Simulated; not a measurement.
Run report: CH$_{8}$F$_{2}$Si, molecular dynamics (part 1 of 4)

The run: molecular dynamics of CH$_{8}$F$_{2}$Si. Method and program: RKS CAM-B3LYP-D4/def2-mTZVP.

It belongs to a series of runs on one base structure; here: dynamics from the highest image of the converged band. Figures and captions count atoms from 1; the log counts them from 0 in places.

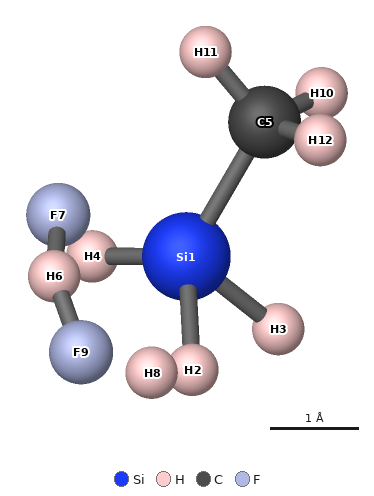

The structure as given in the input (ball-and-stick view, seen at a tilt; atoms are numbered from 1 in the order of the input). Bond lengths as drawn: C–H 1.09 Å, C–Si 1.86 Å, F–H 1.12 to 1.16 Å and H–Si 1.47 to 1.69 Å.

Key numbers:

| quantity | value |
| --- | --- |
| outcome | finished |
| mean temperature over the second half | 947 K |
| trajectory | 200 steps, 100 fs |
| ensemble | nve |
| temperature in the input | 300.0 K |
| time step | 0.5 fs |
| potential energy (last step) | −14479.2677 eV |
| mean-field energy (last step) | −14479.1641 eV |
| largest force (length of the vector) (last step) | 5.234 eV/Å |
| hardware | 4 threads of Arm Neoverse N1, 16 GiB of memory available, shared host |
| wall time | 7.9 min (CPU time 29 min) |
| peak memory | 0.25 GiB |

Notes:

So short a trajectory is not equilibrated.

Input file:
```yaml
crystal:
  periodic: [false, false, false]
  atoms:
    - { symbol: Si, position_ang: [-0.617957, -0.565258, -0.204141] }
    - { symbol: H, position_ang: [0.599313, -1.202825, 0.784806] }
    - { symbol: H, position_ang: [-0.424903, -1.898364, -0.849055] }
    - { symbol: H, position_ang: [-2.001702, -0.635269, 0.286492] }
    - { symbol: C, position_ang: [-0.063648, 0.649926, -1.497348] }
    - { symbol: H, position_ang: [0.44409, 0.704453, 1.885635] }
    - { symbol: F, position_ang: [-0.453463, 0.871343, 1.162235] }
    - { symbol: H, position_ang: [1.010136, -0.732139, 1.450468] }
    - { symbol: F, position_ang: [1.318118, 0.146312, 2.308414] }
    - { symbol: H, position_ang: [-0.463867, 0.356152, -2.468776] }
    - { symbol: H, position_ang: [-0.370111, 1.667652, -1.271987] }
    - { symbol: H, position_ang: [1.024191, 0.638019, -1.586844] }
basis:
  gaussian: { orbitals: def2-mTZVP }
hamiltonian:
  xc: cam_b3lyp
  dispersion: d4
md:
  timestep: 0.5
  n_steps: 200
  ensemble: nve
  temperature: 300.0
  initial_velocities: maxwell_boltzmann
  seed: 9917
```

Launch command:
```bash
dft run input.yaml --threads 4 --pin off --max-ram 5120MiB --backend cpu --events-out ev --progress --plain --runs-dir out
```

Log:
```
Engine: dft, aarch64-unknown-linux-gnu
Functional definition: CAM-B3LYP
  parameter alpha = 0.19
  parameter beta = 0.46
  parameter omega = 0.33/bohr
  parameter ac = 0.81
  exchange = (1 - alpha - beta)*b88_x + beta*b88_x_sr(omega) + alpha*exact_x + beta*exact_x_lr(omega)
  correlation = (1 - ac)*vwn5_c + ac*lyp_c
1031 factors; integrals over basis functions are off by at most 6.0e-4 eV
368 factors; integrals over basis functions are off by at most 3.8e-7 eV
mean field evaluation 1: about -14472.8174 eV, gradient 5.7e1 eV
mean field evaluation 2: about -14472.1699 eV, gradient 6.3e1 eV
mean field evaluation 4: about -14478.4509 eV, gradient 2.1e0 eV
mean field evaluation 8: about -14478.4920 eV, gradient 1.7e-1 eV
mean field evaluation 16: about -14478.4920 eV, gradient 4.9e-5 eV
mean field -14478.49201113 eV, -532.0747675348 hartree, gradient 4.9e-5 eV, S^2 0.000000; 0 other end points of the search recorded, 0 dependent functions left out
the calculation of the forces begins
reference -14478.49213977 eV, -532.0747722622 hartree; 23, 23 occupied and 80, 80 virtual orbitals, 1031 factors
md step     0: t =     0.00 fs  T =   300.0 K  F+E_penalty+E_count = -14478.64390912 eV  E_kin = 0.387780 eV  conserved = -14478.25612913 eV  (26 SCF iters)
these checks for a lower state are left out or cut short: starts, cluster_reference, orbital_swaps, neighbouring_geometries, increment
1031 factors; integrals over basis functions are off by at most 6.0e-4 eV
368 factors; integrals over basis functions are off by at most 3.9e-7 eV
mean field -14478.48490193 eV, -532.0745062763 hartree, gradient 1.4e-5 eV, S^2 0.000000; 0 other end points of the search recorded, 0 dependent functions left out
the calculation of the forces begins
reference -14478.48503089 eV, -532.0745110157 hartree; 23, 23 occupied and 80, 80 virtual orbitals, 1031 factors
md step     1: t =     0.50 fs  T =   294.4 K  F+E_penalty+E_count = -14478.63656848 eV  E_kin = 0.380529 eV  conserved = -14478.25603902 eV  (30 SCF iters)
[... from here on the SCF iterations and repeated set-up lines of each step are left out, up to the last step ...]
md step     2: t =     1.00 fs  T =   278.3 K  F+E_penalty+E_count = -14478.61551134 eV  E_kin = 0.359669 eV  conserved = -14478.25584190 eV  (31 SCF iters)
md step     3: t =     1.50 fs  T =   253.9 K  F+E_penalty+E_count = -14478.58374075 eV  E_kin = 0.328163 eV  conserved = -14478.25557815 eV  (31 SCF iters)
md step     4: t =     2.00 fs  T =   224.4 K  F+E_penalty+E_count = -14478.54533809 eV  E_kin = 0.290046 eV  conserved = -14478.25529229 eV  (31 SCF iters)
md step     5: t =     2.50 fs  T =   193.2 K  F+E_penalty+E_count = -14478.50476485 eV  E_kin = 0.249741 eV  conserved = -14478.25502414 eV  (31 SCF iters)
md step     6: t =     3.00 fs  T =   163.6 K  F+E_penalty+E_count = -14478.46622858 eV  E_kin = 0.211425 eV  conserved = -14478.25480350 eV  (31 SCF iters)
md step     7: t =     3.50 fs  T =   138.1 K  F+E_penalty+E_count = -14478.43320431 eV  E_kin = 0.178557 eV  conserved = -14478.25464730 eV  (31 SCF iters)
md step     8: t =     4.00 fs  T =   118.8 K  F+E_penalty+E_count = -14478.40815835 eV  E_kin = 0.153599 eV  conserved = -14478.25455935 eV  (25 SCF iters)
md step     9: t =     4.50 fs  T =   106.7 K  F+E_penalty+E_count = -14478.39248323 eV  E_kin = 0.137952 eV  conserved = -14478.25453165 eV  (26 SCF iters)
md step    10: t =     5.00 fs  T =   102.2 K  F+E_penalty+E_count = -14478.38662353 eV  E_kin = 0.132076 eV  conserved = -14478.25454736 eV  (31 SCF iters)
md step    11: t =     5.50 fs  T =   105.0 K  F+E_penalty+E_count = -14478.39034388 eV  E_kin = 0.135758 eV  conserved = -14478.25458559 eV  (31 SCF iters)
md step    12: t =     6.00 fs  T =   114.8 K  F+E_penalty+E_count = -14478.40306053 eV  E_kin = 0.148432 eV  conserved = -14478.25462811 eV  (31 SCF iters)
md step    13: t =     6.50 fs  T =   131.1 K  F+E_penalty+E_count = -14478.42413043 eV  E_kin = 0.169464 eV  conserved = -14478.25466665 eV  (31 SCF iters)
md step    14: t =     7.00 fs  T =   153.4 K  F+E_penalty+E_count = -14478.45298366 eV  E_kin = 0.198275 eV  conserved = -14478.25470882 eV  (31 SCF iters)
md step    15: t =     7.50 fs  T =   181.2 K  F+E_penalty+E_count = -14478.48901611 eV  E_kin = 0.234238 eV  conserved = -14478.25477854 eV  (30 SCF iters)
md step    16: t =     8.00 fs  T =   213.8 K  F+E_penalty+E_count = -14478.53124299 eV  E_kin = 0.276333 eV  conserved = -14478.25491008 eV  (31 SCF iters)
md step    17: t =     8.50 fs  T =   249.6 K  F+E_penalty+E_count = -14478.57781825 eV  E_kin = 0.322683 eV  conserved = -14478.25513504 eV  (27 SCF iters)
md step    18: t =     9.00 fs  T =   286.4 K  F+E_penalty+E_count = -14478.62560870 eV  E_kin = 0.370138 eV  conserved = -14478.25547058 eV  (31 SCF iters)
md step    19: t =     9.50 fs  T =   320.4 K  F+E_penalty+E_count = -14478.67001309 eV  E_kin = 0.414103 eV  conserved = -14478.25590977 eV  (31 SCF iters)
md step    20: t =    10.00 fs  T =   347.2 K  F+E_penalty+E_count = -14478.70518427 eV  E_kin = 0.448777 eV  conserved = -14478.25640770 eV  (30 SCF iters)
md step    21: t =    10.50 fs  T =   362.1 K  F+E_penalty+E_count = -14478.72485210 eV  E_kin = 0.467996 eV  conserved = -14478.25685650 eV  (30 SCF iters)
md step    22: t =    11.00 fs  T =   361.3 K  F+E_penalty+E_count = -14478.72408758 eV  E_kin = 0.467031 eV  conserved = -14478.25705687 eV  (29 SCF iters)
md step    23: t =    11.50 fs  T =   344.7 K  F+E_penalty+E_count = -14478.70231444 eV  E_kin = 0.445569 eV  conserved = -14478.25674500 eV  (29 SCF iters)
md step    24: t =    12.00 fs  T =   318.1 K  F+E_penalty+E_count = -14478.66695081 eV  E_kin = 0.411175 eV  conserved = -14478.25577550 eV  (30 SCF iters)
md step    25: t =    12.50 fs  T =   294.3 K  F+E_penalty+E_count = -14478.63486749 eV  E_kin = 0.380428 eV  conserved = -14478.25443907 eV  (31 SCF iters)
md step    26: t =    13.00 fs  T =   289.2 K  F+E_penalty+E_count = -14478.62733925 eV  E_kin = 0.373792 eV  conserved = -14478.25354733 eV  (31 SCF iters)
md step    27: t =    13.50 fs  T =   312.6 K  F+E_penalty+E_count = -14478.65796992 eV  E_kin = 0.404119 eV  conserved = -14478.25385063 eV  (31 SCF iters)
md step    28: t =    14.00 fs  T =   361.2 K  F+E_penalty+E_count = -14478.72213857 eV  E_kin = 0.466909 eV  conserved = -14478.25522951 eV  (31 SCF iters)
md step    29: t =    14.50 fs  T =   419.4 K  F+E_penalty+E_count = -14478.79889776 eV  E_kin = 0.542134 eV  conserved = -14478.25676350 eV  (31 SCF iters)
md step    30: t =    15.00 fs  T =   469.3 K  F+E_penalty+E_count = -14478.86428758 eV  E_kin = 0.606667 eV  conserved = -14478.25762053 eV  (30 SCF iters, 3 dispersion substeps)
md step    31: t =    15.50 fs  T =   500.0 K  F+E_penalty+E_count = -14478.90388268 eV  E_kin = 0.646274 eV  conserved = -14478.25760848 eV  (30 SCF iters, 3 dispersion substeps)
md step    32: t =    16.00 fs  T =   510.1 K  F+E_penalty+E_count = -14478.91637922 eV  E_kin = 0.659372 eV  conserved = -14478.25700720 eV  (30 SCF iters, 3 dispersion substeps)
md step    33: t =    16.50 fs  T =   505.8 K  F+E_penalty+E_count = -14478.90995812 eV  E_kin = 0.653768 eV  conserved = -14478.25618995 eV  (30 SCF iters, 3 dispersion substeps)
md step    34: t =    17.00 fs  T =   496.2 K  F+E_penalty+E_count = -14478.89674727 eV  E_kin = 0.641327 eV  conserved = -14478.25542068 eV  (31 SCF iters, 3 dispersion substeps)
md step    35: t =    17.50 fs  T =   490.3 K  F+E_penalty+E_count = -14478.88860676 eV  E_kin = 0.633776 eV  conserved = -14478.25483104 eV  (27 SCF iters, 3 dispersion substeps)
md step    36: t =    18.00 fs  T =   495.4 K  F+E_penalty+E_count = -14478.89483464 eV  E_kin = 0.640367 eV  conserved = -14478.25446813 eV  (30 SCF iters, 3 dispersion substeps)
md step    37: t =    18.50 fs  T =   515.9 K  F+E_penalty+E_count = -14478.92120332 eV  E_kin = 0.666857 eV  conserved = -14478.25434666 eV  (31 SCF iters, 3 dispersion substeps)
md step    38: t =    19.00 fs  T =   553.2 K  F+E_penalty+E_count = -14478.96957897 eV  E_kin = 0.715093 eV  conserved = -14478.25448584 eV  (30 SCF iters, 3 dispersion substeps)
md step    39: t =    19.50 fs  T =   605.5 K  F+E_penalty+E_count = -14479.03758621 eV  E_kin = 0.782661 eV  conserved = -14478.25492546 eV  (30 SCF iters, 3 dispersion substeps)
md step    40: t =    20.00 fs  T =   667.2 K  F+E_penalty+E_count = -14479.11808380 eV  E_kin = 0.862365 eV  conserved = -14478.25571830 eV  (30 SCF iters, 3 dispersion substeps)
md step    41: t =    20.50 fs  T =   728.6 K  F+E_penalty+E_count = -14479.19861688 eV  E_kin = 0.941741 eV  conserved = -14478.25687606 eV  (30 SCF iters, 3 dispersion substeps)
md step    42: t =    21.00 fs  T =   776.3 K  F+E_penalty+E_count = -14479.26172894 eV  E_kin = 1.003493 eV  conserved = -14478.25823578 eV  (30 SCF iters, 3 dispersion substeps)
md step    43: t =    21.50 fs  T =   796.0 K  F+E_penalty+E_count = -14479.28814224 eV  E_kin = 1.028880 eV  conserved = -14478.25926257 eV  (30 SCF iters, 3 dispersion substeps)
md step    44: t =    22.00 fs  T =   778.6 K  F+E_penalty+E_count = -14479.26539112 eV  E_kin = 1.006363 eV  conserved = -14478.25902798 eV  (30 SCF iters, 3 dispersion substeps)
md step    45: t =    22.50 fs  T =   730.6 K  F+E_penalty+E_count = -14479.20125582 eV  E_kin = 0.944377 eV  conserved = -14478.25687853 eV  (30 SCF iters, 3 dispersion substeps)
md step    46: t =    23.00 fs  T =   678.9 K  F+E_penalty+E_count = -14479.13136617 eV  E_kin = 0.877606 eV  conserved = -14478.25375997 eV  (29 SCF iters, 3 dispersion substeps)
md step    47: t =    23.50 fs  T =   658.4 K  F+E_penalty+E_count = -14479.10324893 eV  E_kin = 0.851001 eV  conserved = -14478.25224828 eV  (31 SCF iters, 3 dispersion substeps)
md step    48: t =    24.00 fs  T =   685.0 K  F+E_penalty+E_count = -14479.13927173 eV  E_kin = 0.885493 eV  conserved = -14478.25377847 eV  (31 SCF iters, 3 dispersion substeps)
md step    49: t =    24.50 fs  T =   742.7 K  F+E_penalty+E_count = -14479.21681249 eV  E_kin = 0.960062 eV  conserved = -14478.25675021 eV  (30 SCF iters, 3 dispersion substeps)
md step    50: t =    25.00 fs  T =   798.2 K  F+E_penalty+E_count = -14479.29042560 eV  E_kin = 1.031699 eV  conserved = -14478.25872627 eV  (29 SCF iters, 3 dispersion substeps)
md step    51: t =    25.50 fs  T =   826.6 K  F+E_penalty+E_count = -14479.32737348 eV  E_kin = 1.068486 eV  conserved = -14478.25888763 eV  (30 SCF iters, 3 dispersion substeps)
md step    52: t =    26.00 fs  T =   823.2 K  F+E_penalty+E_count = -14479.32183719 eV  E_kin = 1.064013 eV  conserved = -14478.25782429 eV  (30 SCF iters, 3 dispersion substeps)
md step    53: t =    26.50 fs  T =   798.0 K  F+E_penalty+E_count = -14479.28787072 eV  E_kin = 1.031491 eV  conserved = -14478.25637952 eV  (26 SCF iters, 3 dispersion substeps)
md step    54: t =    27.00 fs  T =   767.3 K  F+E_penalty+E_count = -14479.24691033 eV  E_kin = 0.991812 eV  conserved = -14478.25509846 eV  (31 SCF iters, 3 dispersion substeps)
md step    55: t =    27.50 fs  T =   746.3 K  F+E_penalty+E_count = -14479.21883841 eV  E_kin = 0.964606 eV  conserved = -14478.25423279 eV  (31 SCF iters, 3 dispersion substeps)
md step    56: t =    28.00 fs  T =   745.4 K  F+E_penalty+E_count = -14479.21738913 eV  E_kin = 0.963490 eV  conserved = -14478.25389870 eV  (31 SCF iters, 3 dispersion substeps)
md step    57: t =    28.50 fs  T =   768.7 K  F+E_penalty+E_count = -14479.24787379 eV  E_kin = 0.993683 eV  conserved = -14478.25419108 eV  (30 SCF iters, 3 dispersion substeps)
md step    58: t =    29.00 fs  T =   812.6 K  F+E_penalty+E_count = -14479.30560375 eV  E_kin = 1.050408 eV  conserved = -14478.25519557 eV  (31 SCF iters, 3 dispersion substeps)
md step    59: t =    29.50 fs  T =   865.0 K  F+E_penalty+E_count = -14479.37490845 eV  E_kin = 1.118041 eV  conserved = -14478.25686715 eV  (30 SCF iters, 3 dispersion substeps)
md step    60: t =    30.00 fs  T =   906.6 K  F+E_penalty+E_count = -14479.43066046 eV  E_kin = 1.171895 eV  conserved = -14478.25876596 eV  (30 SCF iters, 3 dispersion substeps)
md step    61: t =    30.50 fs  T =   917.8 K  F+E_penalty+E_count = -14479.44612219 eV  E_kin = 1.186318 eV  conserved = -14478.25980446 eV  (30 SCF iters, 3 dispersion substeps)
md step    62: t =    31.00 fs  T =   890.7 K  F+E_penalty+E_count = -14479.40991650 eV  E_kin = 1.151318 eV  conserved = -14478.25859834 eV  (29 SCF iters, 3 dispersion substeps)
md step    63: t =    31.50 fs  T =   843.3 K  F+E_penalty+E_count = -14479.34509921 eV  E_kin = 1.089996 eV  conserved = -14478.25510279 eV  (30 SCF iters, 3 dispersion substeps)
md step    64: t =    32.00 fs  T =   815.6 K  F+E_penalty+E_count = -14479.30635243 eV  E_kin = 1.054242 eV  conserved = -14478.25211076 eV  (31 SCF iters, 3 dispersion substeps)
md step    65: t =    32.50 fs  T =   839.6 K  F+E_penalty+E_count = -14479.33804791 eV  E_kin = 1.085213 eV  conserved = -14478.25283474 eV  (31 SCF iters, 3 dispersion substeps)
md step    66: t =    33.00 fs  T =   907.5 K  F+E_penalty+E_count = -14479.42952297 eV  E_kin = 1.173004 eV  conserved = -14478.25651916 eV  (30 SCF iters, 3 dispersion substeps)
md step    67: t =    33.50 fs  T =   979.2 K  F+E_penalty+E_count = -14479.52530259 eV  E_kin = 1.265680 eV  conserved = -14478.25962298 eV  (30 SCF iters, 3 dispersion substeps)
md step    68: t =    34.00 fs  T =  1017.4 K  F+E_penalty+E_count = -14479.57531428 eV  E_kin = 1.315077 eV  conserved = -14478.26023748 eV  (30 SCF iters, 3 dispersion substeps)
md step    69: t =    34.50 fs  T =  1010.7 K  F+E_penalty+E_count = -14479.56537383 eV  E_kin = 1.306476 eV  conserved = -14478.25889819 eV  (29 SCF iters, 3 dispersion substeps)
md step    70: t =    35.00 fs  T =   971.2 K  F+E_penalty+E_count = -14479.51226671 eV  E_kin = 1.255388 eV  conserved = -14478.25687883 eV  (30 SCF iters, 3 dispersion substeps)
md step    71: t =    35.50 fs  T =   920.9 K  F+E_penalty+E_count = -14479.44539329 eV  E_kin = 1.190311 eV  conserved = -14478.25508239 eV  (27 SCF iters, 3 dispersion substeps)
md step    72: t =    36.00 fs  T =   880.7 K  F+E_penalty+E_count = -14479.39226642 eV  E_kin = 1.138350 eV  conserved = -14478.25391604 eV  (31 SCF iters, 3 dispersion substeps)
md step    73: t =    36.50 fs  T =   864.7 K  F+E_penalty+E_count = -14479.37122044 eV  E_kin = 1.117720 eV  conserved = -14478.25350052 eV  (25 SCF iters, 3 dispersion substeps)
md step    74: t =    37.00 fs  T =   878.0 K  F+E_penalty+E_count = -14479.38881788 eV  E_kin = 1.134963 eV  conserved = -14478.25385470 eV  (31 SCF iters, 3 dispersion substeps)
md step    75: t =    37.50 fs  T =   916.3 K  F+E_penalty+E_count = -14479.43931281 eV  E_kin = 1.184353 eV  conserved = -14478.25496028 eV  (31 SCF iters, 3 dispersion substeps)
md step    76: t =    38.00 fs  T =   965.9 K  F+E_penalty+E_count = -14479.50520656 eV  E_kin = 1.248516 eV  conserved = -14478.25669043 eV  (31 SCF iters, 3 dispersion substeps)
md step    77: t =    38.50 fs  T =  1006.8 K  F+E_penalty+E_count = -14479.55998741 eV  E_kin = 1.301388 eV  conserved = -14478.25859946 eV  (30 SCF iters, 3 dispersion substeps)
md step    78: t =    39.00 fs  T =  1018.4 K  F+E_penalty+E_count = -14479.57605889 eV  E_kin = 1.316368 eV  conserved = -14478.25969133 eV  (30 SCF iters, 3 dispersion substeps)
md step    79: t =    39.50 fs  T =   991.6 K  F+E_penalty+E_count = -14479.54046941 eV  E_kin = 1.281806 eV  conserved = -14478.25866337 eV  (30 SCF iters, 3 dispersion substeps)
md step    80: t =    40.00 fs  T =   942.2 K  F+E_penalty+E_count = -14479.47316885 eV  E_kin = 1.217870 eV  conserved = -14478.25529881 eV  (29 SCF iters, 3 dispersion substeps)
md step    81: t =    40.50 fs  T =   909.0 K  F+E_penalty+E_count = -14479.42700305 eV  E_kin = 1.174978 eV  conserved = -14478.25202531 eV  (31 SCF iters, 3 dispersion substeps)
md step    82: t =    41.00 fs  T =   927.2 K  F+E_penalty+E_count = -14479.45064712 eV  E_kin = 1.198487 eV  conserved = -14478.25215964 eV  (31 SCF iters, 3 dispersion substeps)
md step    83: t =    41.50 fs  T =   995.3 K  F+E_penalty+E_count = -14479.54211100 eV  E_kin = 1.286516 eV  conserved = -14478.25559481 eV  (31 SCF iters, 3 dispersion substeps)
md step    84: t =    42.00 fs  T =  1076.2 K  F+E_penalty+E_count = -14479.65007918 eV  E_kin = 1.391041 eV  conserved = -14478.25903781 eV  (30 SCF iters, 3 dispersion substeps)
md step    85: t =    42.50 fs  T =  1129.5 K  F+E_penalty+E_count = -14479.72025045 eV  E_kin = 1.460019 eV  conserved = -14478.26023143 eV  (30 SCF iters, 3 dispersion substeps)
md step    86: t =    43.00 fs  T =  1137.9 K  F+E_penalty+E_count = -14479.73026805 eV  E_kin = 1.470913 eV  conserved = -14478.25935471 eV  (30 SCF iters, 3 dispersion substeps)
md step    87: t =    43.50 fs  T =  1108.3 K  F+E_penalty+E_count = -14479.69010308 eV  E_kin = 1.432542 eV  conserved = -14478.25756092 eV  (30 SCF iters, 3 dispersion substeps)
md step    88: t =    44.00 fs  T =  1059.9 K  F+E_penalty+E_count = -14479.62584613 eV  E_kin = 1.370077 eV  conserved = -14478.25576886 eV  (30 SCF iters, 3 dispersion substeps)
md step    89: t =    44.50 fs  T =  1014.0 K  F+E_penalty+E_count = -14479.56517095 eV  E_kin = 1.310735 eV  conserved = -14478.25443549 eV  (27 SCF iters, 3 dispersion substeps)
md step    90: t =    45.00 fs  T =   986.8 K  F+E_penalty+E_count = -14479.52929136 eV  E_kin = 1.275551 eV  conserved = -14478.25374052 eV  (31 SCF iters, 3 dispersion substeps)
md step    91: t =    45.50 fs  T =   986.9 K  F+E_penalty+E_count = -14479.52939578 eV  E_kin = 1.275623 eV  conserved = -14478.25377260 eV  (31 SCF iters, 3 dispersion substeps)
md step    92: t =    46.00 fs  T =  1013.7 K  F+E_penalty+E_count = -14479.56493765 eV  E_kin = 1.310338 eV  conserved = -14478.25459980 eV  (30 SCF iters, 3 dispersion substeps)
md step    93: t =    46.50 fs  T =  1057.2 K  F+E_penalty+E_count = -14479.62277001 eV  E_kin = 1.366574 eV  conserved = -14478.25619622 eV  (31 SCF iters, 3 dispersion substeps)
md step    94: t =    47.00 fs  T =  1098.6 K  F+E_penalty+E_count = -14479.67827283 eV  E_kin = 1.420054 eV  conserved = -14478.25821919 eV  (30 SCF iters, 3 dispersion substeps)
md step    95: t =    47.50 fs  T =  1115.6 K  F+E_penalty+E_count = -14479.70172791 eV  E_kin = 1.441994 eV  conserved = -14478.25973386 eV  (30 SCF iters, 3 dispersion substeps)
md step    96: t =    48.00 fs  T =  1093.9 K  F+E_penalty+E_count = -14479.67334023 eV  E_kin = 1.414002 eV  conserved = -14478.25933816 eV  (29 SCF iters, 3 dispersion substeps)
md step    97: t =    48.50 fs  T =  1042.1 K  F+E_penalty+E_count = -14479.60340072 eV  E_kin = 1.346969 eV  conserved = -14478.25643209 eV  (29 SCF iters, 3 dispersion substeps)
```
